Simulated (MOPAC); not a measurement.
**C3H8O2 (SMILES CC(O)CO): MNDO**

What is the vertical ionisation energy of C3H8O2 at MNDO? 

The results are computed with MOPAC 23.2.5.

5 further runs of the same task are left out: 5 set aside as unsound or not needed.

## Step 1: The molecule

C3H8O2 has 13 atoms, charge 0, and is taken as a singlet. SMILES: `CC(O)CO`. The shape was relaxed beforehand at MNDO. This is one conformer, not always the lowest.

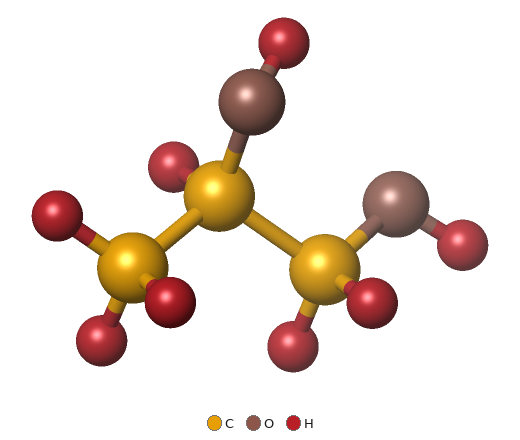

The structure, seen from a chosen angle (carbon amber, oxygen brown, hydrogen red).

## Step 2: The harmonic vibrations at MNDO

File c3h8o2.mop:

```
singlet force thermo mndo aux(precision=6) threads=1
C3H8O2

C     -1.458700 +1     0.502021 +1     0.605685 +1
C     -0.072524 +1     0.554649 +1    -0.088727 +1
O      0.780191 +1     1.340600 +1     0.693358 +1
C      0.509377 +1    -0.887213 +1    -0.332500 +1
O      1.705639 +1    -0.796745 +1    -1.045485 +1
H     -1.874147 +1     1.521732 +1     0.735521 +1
H     -1.415679 +1     0.023420 +1     1.604022 +1
H     -2.175789 +1    -0.070654 +1    -0.017214 +1
H     -0.230095 +1     1.029599 +1    -1.099756 +1
H      1.526747 +1     1.649593 +1     0.199561 +1
H      0.658692 +1    -1.421901 +1     0.642748 +1
H     -0.245661 +1    -1.490045 +1    -0.905561 +1
H      2.103508 +1    -1.648689 +1    -1.154716 +1
```

Command:

```
mopac c3h8o2.mop
```

c3h8o2.out:

```text
MOPAC v23.2.5
MNDO CALCULATION RESULTS
[...]
           Empirical Formula: C3 H8 O2  =    13 atoms
      MOLECULAR POINT GROUP   :   C1
[...]
 DIPOLE           X         Y         Z       TOTAL
 POINT-CHG.    -0.497    -0.841     0.235     1.004
 HYBRID         0.512    -0.773     0.436     1.025
 SUM            0.015    -1.614     0.672     1.748
          GRADIENT NORM =   0.14392
[...]
          ZERO POINT ENERGY      75.275 KCAL/MOL
[...]
 FREQUENCY            96.70         C  4 -- O  5         +19.8% (592.3%)      0.0%
[...]
 FREQUENCY           169.24         C  1 -- H  7         +32.7% (367.6%)      0.3%
[...]
 FREQUENCY          3273.22         C  1 -- H  7         +61.3% ( 80.5%)     99.0%
[...]
 FREQUENCY          3346.16         C  1 -- H  7         +36.1% ( 58.2%)     96.7%
[...]
 FREQUENCY          4001.46         O  3 -- H 10         +99.6% (100.0%)     99.9%
[...]
 FREQUENCY          4008.19         O  5 -- H 13         +99.6% (100.0%)     99.9%
[...]
   TEMP. (K)   PARTITION FUNCTION   H.O.F.    ENTHALPY  HEAT CAPACITY ENTROPY
                                   KCAL/MOL   CAL/MOLE    CAL/K/MOL  CAL/K/MOL
 298.00  VIB.     0.1747D+02                  2279.1815    15.4891    13.3324
         ROT.     0.9938D+05                   888.2803     2.9808    25.8470
         INT.     0.1736D+07                  3167.4619    18.4699    39.1794
         TRA.     0.6417D+27                  1480.4672     4.9680    38.9014
         TOT.                     -109.743    4647.9290    23.4379    78.0809
 200.00  VIB.     0.4979D+01                  1000.5997    10.6915     8.1928
         ROT.     0.5464D+05                   596.1613     2.9808    24.6584
[...]
           FORCE CONSTANT IN CARTESIAN COORDINATES (Millidynes/A)
    ATOM   CHEMICAL       X               Y               Z
   NUMBER   SYMBOL  FORCE CONSTANT  FORCE CONSTANT  FORCE CONSTANT
      1       C        8.655098        9.253894        9.133725
      2       C        9.597958       10.942506        8.406219
      3       O       10.083572        9.093021        1.729345
      4       C       11.338408        8.793104        8.898989
      5       O       10.805608        2.882054        7.258080
      6       H        1.497144        1.998492        4.079102
      7       H        1.593588        1.685215        4.305186
      8       H        1.447966        5.390164        0.719283
      9       H        1.301415        2.062420        4.157797
     10       H        8.061738        1.230372        0.878477
[...]
 * JOB ENDED NORMALLY *
[...]
```

Run time: 0.24 s. Hardware: 1 thread of Arm Neoverse N1, shared host.

## Step 3: The doublet cation: a single-point energy at MNDO

File c3h8o2.mop:

```
1SCF DISP DOUBLET CHARGE=1 UHF MNDO THREADS=1 AUX(PRECISION=6)
job C3H8O2

C -1.458700 1 0.502021 1 0.605685 1
C -0.072524 1 0.554649 1 -0.088727 1
O 0.780191 1 1.340600 1 0.693358 1
C 0.509377 1 -0.887213 1 -0.332500 1
O 1.705639 1 -0.796745 1 -1.045485 1
H -1.874147 1 1.521732 1 0.735521 1
H -1.415679 1 0.023420 1 1.604022 1
H -2.175789 1 -0.070654 1 -0.017214 1
H -0.230095 1 1.029599 1 -1.099756 1
H 1.526747 1 1.649593 1 0.199561 1
H 0.658692 1 -1.421901 1 0.642748 1
H -0.245661 1 -1.490045 1 -0.905561 1
H 2.103508 1 -1.648689 1 -1.154716 1
```

Command:

```
mopac c3h8o2.mop
```

c3h8o2.out (excerpt; [...] marks lines left out):

```text
MOPAC v23.2.5
MNDO CALCULATION RESULTS
[...]
           Empirical Formula: C3 H8 O2  =    13 atoms
      MOLECULAR POINT GROUP   :   C1
[...]
     SCF FIELD WAS ACHIEVED
[...]
                              SUM =        131.77819 KCAL/MOL = FINAL HEAT OF FORMATION
          TOTAL ENERGY            =      -1132.24637 EV
          ELECTRONIC ENERGY       =      -3792.90633 EV
          CORE-CORE REPULSION     =       2660.65996 EV
          COSMO AREA              =        116.84 SQUARE ANGSTROMS
          COSMO VOLUME            =        102.73 CUBIC ANGSTROMS
          IONIZATION POTENTIAL    =         16.672749 EV
          ALPHA SOMO LUMO (EV)    =        -16.710 -3.969
          BETA  SOMO LUMO (EV)    =        -16.673 -9.785
          NO. OF ALPHA ELECTRONS  =         16
          NO. OF BETA  ELECTRONS  =         15
          MOLECULAR WEIGHT        =         76.0950         POINT GROUP:  C1
[...]
                             CARTESIAN COORDINATES
   1    C       -1.458700000     0.502021000     0.605685000
[...]
              NET ATOMIC CHARGES AND DIPOLE CONTRIBUTIONS
  ATOM NO.   TYPE          CHARGE      No. of ELECS.   s-Pop       p-Pop
    1          C           0.003158        3.9968     1.22941     2.76743
    2          C          -0.007067        4.0071     1.26782     2.73925
    3          O           0.173322        5.8267     1.81835     4.00833
    4          C           0.200819        3.7992     1.23381     2.56537
    5          O          -0.336133        6.3361     1.81464     4.52149
    6          H           0.055503        0.9445     0.94450
    7          H           0.053550        0.9464     0.94645
    8          H           0.059545        0.9405     0.94046
    9          H           0.149823        0.8502     0.85018
   10          H           0.276948        0.7231     0.72305
   11          H           0.052801        0.9472     0.94720
   12          H           0.070443        0.9296     0.92956
[...]
 DIPOLE           X         Y         Z       TOTAL
 POINT-CHG.    -0.301     1.387     0.735     1.599
 HYBRID         0.479    -0.361    -0.476     0.766
 SUM            0.178     1.026     0.259     1.073
[...]
                    (S**2)  =    0.756888
[...]
 * JOB ENDED NORMALLY *
[...]
```

Run time: 0.04 s. Hardware: 1 thread of Arm Neoverse N1, shared host.

## Step 4: Outcome

At MNDO:

| quantity | value |
| --- | --- |
| run 2, MNDO: heat of formation | -109.7 kcal/mol |
| run 2, MNDO: lowest harmonic wavenumber | 97 cm⁻¹ |
| run 2, MNDO: highest harmonic wavenumber | 4008 cm⁻¹ |
| run 2, MNDO: zero-point energy | 315.0 kJ/mol |
| doublet cation: total energy | -41.60929 Eh |
| doublet cation: HOMO energy (over α and β) | -16.67 eV |
| doublet cation: LUMO energy (over α and β) | -9.79 eV |
| doublet cation: heat of formation | 131.8 kcal/mol |
| doublet cation: ⟨S²⟩ | 0.757 |
| vertical ionisation energy (to the doublet cation) | 10.473 eV |

**Reading.** Removing an electron at fixed nuclei costs 10.47 eV (1011 kJ/mol). All 33 modes (run 2, MNDO) are real, so the shape is a minimum at this level.
